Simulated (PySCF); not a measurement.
**C5H6F3NO: NMR shielding calculation**

- system: C5H6F3NO, SMILES C=CN(C)C(=O)C(F)(F)F
- method: GIAO PBE0/pcSseg-1 NMR shielding, non-relativistic, gas phase (PySCF 2.14.0)

The geometry comes from this level: GFN2-xTB. Figures and captions count atoms from 1; the log counts them from 0 in places.

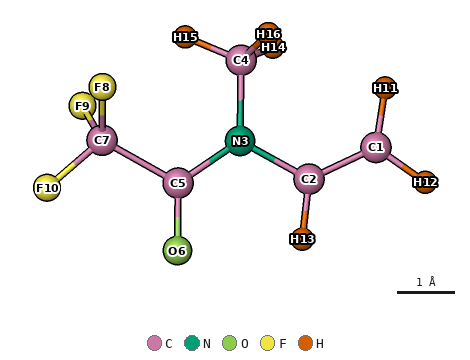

*The structure (ball-and-stick view, seen on its broad side; atoms are numbered from 1 in the order of the input).*

### The input
```
{"job": {"kind": "nmr", "xc": "PBE0", "basis": "pcSseg-1", "pop": false}, "charge": 0, "multiplicity": 1}
C      2.231351    -1.101745    -0.763293
C      0.909333    -1.133745    -0.732085
N      0.078275    -0.164676    -0.151657
C      0.707606     1.014287     0.403735
C     -1.246674    -0.427145    -0.139554
O     -1.768807    -1.408837    -0.614540
C     -2.161062     0.622242     0.556117
F     -1.817502     0.843721     1.838912
F     -2.147353     1.820574    -0.058446
F     -3.419602     0.203247     0.558736
H      2.827523    -0.316845    -0.334859
H      2.768598    -1.902234    -1.237201
H      0.347874    -1.948464    -1.164399
H      1.372413     1.443750    -0.347015
H     -0.013659     1.771689     0.686694
H      1.292239     0.742093     1.285037
```

The first line tells a small driver script what to run in PySCF; the rest is the geometry in Å.

Command:
```bash
OMP_NUM_THREADS=1 python <driver script> task.json out
```

### Log
```
coarse grid: 14560 points
cycle   1  E = -622.5573254124  dE =  1.861e+00  |g| = 1.246e+00  |ddm| = 3.637e+00
cycle   2  E = -621.5807464088  dE =  9.766e-01  |g| = 2.621e+00  |ddm| = 2.726e+00
cycle   3  E = -622.8197630587  dE = -1.239e+00  |g| = 3.477e-01  |ddm| = 2.178e+00
cycle   4  E = -622.8388636094  dE = -1.910e-02  |g| = 1.565e-01  |ddm| = 3.387e-01
cycle   5  E = -622.8430672861  dE = -4.204e-03  |g| = 2.800e-02  |ddm| = 1.105e-01
cycle   6  E = -622.8432273174  dE = -1.600e-04  |g| = 8.855e-03  |ddm| = 2.376e-02
cycle   7  E = -622.8432418738  dE = -1.456e-05  |g| = 2.469e-03  |ddm| = 5.758e-03
cycle   8  E = -622.8432429335  dE = -1.060e-06  |g| = 7.105e-04  |ddm| = 2.208e-03
final grid: 145288 points
cycle   9  E = -622.9307192055  dE = -4.604e-05  |g| = 1.247e-02  |ddm| = 3.272e-02
cycle  10  E = -622.9306331212  dE =  8.608e-05  |g| = 2.468e-02  |ddm| = 2.534e-02
cycle  11  E = -622.9307493652  dE = -1.162e-04  |g| = 2.686e-03  |ddm| = 1.808e-02
cycle  12  E = -622.9307507947  dE = -1.430e-06  |g| = 3.959e-04  |ddm| = 1.842e-03
cycle  13  E = -622.9307508153  dE = -2.055e-08  |g| = 1.774e-04  |ddm| = 3.778e-04
cycle  14  E = -622.9307508210  dE = -5.769e-09  |g| = 5.704e-05  |ddm| = 1.615e-04
cycle  15  E = -622.9307508218  dE = -7.055e-10  |g| = 1.718e-05  |ddm| = 5.003e-05
```

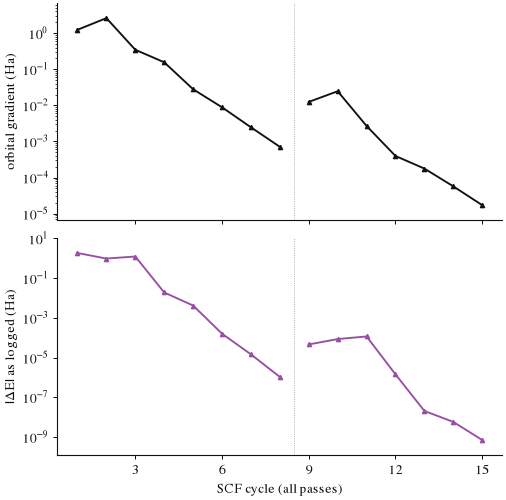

*Convergence of the self-consistent field: orbital gradient and size of the energy change against the SCF cycle. The dotted line marks the change from a coarse to the final integration grid.*

The first 8 cycles use a coarse grid, the final grid takes over at cycle 9, and the field converges after 15 cycles in all.

```
converged SCF energy = -622.9307508218

GIAO shielding tensors (ppm)
atom      isotropic    diamagn.    paramagn.     s11        s22        s33       span
  0 C       86.263     256.205    -169.942     -6.349     89.440    175.700    182.049
  1 C       46.712     251.352    -204.640    -66.794     58.803    148.127    214.921
  2 N      112.865     335.136    -222.271     -6.366    163.039    181.923    188.289
  3 C      154.400     248.861     -94.461    135.295    148.145    179.760     44.464
  4 C       27.765     248.610    -220.845    -68.250     75.336     76.208    144.457
  5 O      -94.062     399.342    -493.405   -402.300   -232.970    353.082    755.382
  6 C       60.663     245.059    -184.396     47.205     54.067     80.717     33.512
  7 F      249.852     475.243    -225.392    163.873    250.059    335.623    171.750
  8 F      249.998     474.468    -224.470    163.569    246.768    339.657    176.088
  9 F      259.281     465.433    -206.153    184.597    260.669    332.575    147.978
 10 H       27.010      32.501      -5.491     24.373     24.844     31.814      7.441
 11 H       26.768      28.391      -1.623     24.709     25.531     30.065      5.356
 12 H       23.803      31.759      -7.956     19.194     23.610     28.604      9.410
 13 H       28.842      31.667      -2.825     24.943     26.905     34.677      9.734
 14 H       27.646      31.369      -3.722     22.234     28.883     31.822      9.588
 15 H       28.798      31.491      -2.693     25.284     26.017     35.092      9.807
```

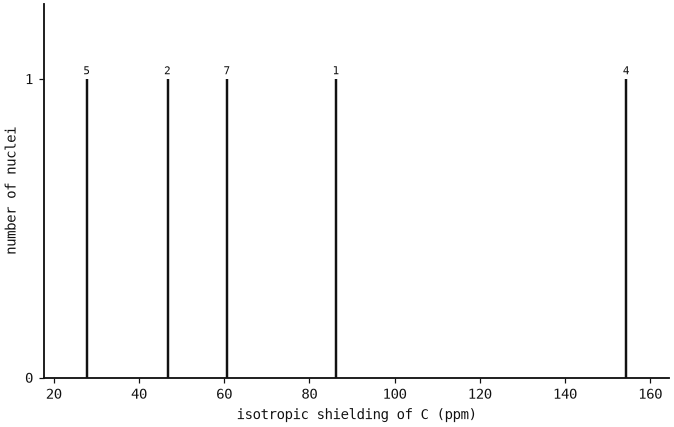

*Isotropic shieldings of the carbon nuclei in this fixed geometry, labelled by atom number; shielding grows to the right, so chemical shift grows to the left.*

The least shielded is C5 (27.8 ppm), the most shielded C4 (154.4 ppm).

### Key numbers

| quantity | value |
| --- | --- |
| outcome | converged |
| total energy | −622.930751 hartree |
| HOMO | −7.27 eV |
| LUMO | −1.12 eV |
| dipole moment | 3.91 D |
| isotropic shielding, C | 27.8 to 154.4 ppm |
| isotropic shielding, N | 112.9 ppm |
| isotropic shielding, O | −94.1 ppm |
| isotropic shielding, F | 249.9 to 259.3 ppm |
| isotropic shielding, H | 23.8 to 28.8 ppm |
| hardware | 1 CPU thread, shared host |
| wall time | 32 s |
| peak memory | 0.94 GiB |

Hardware: one thread of Arm Neoverse V1. The machine was shared with other jobs.
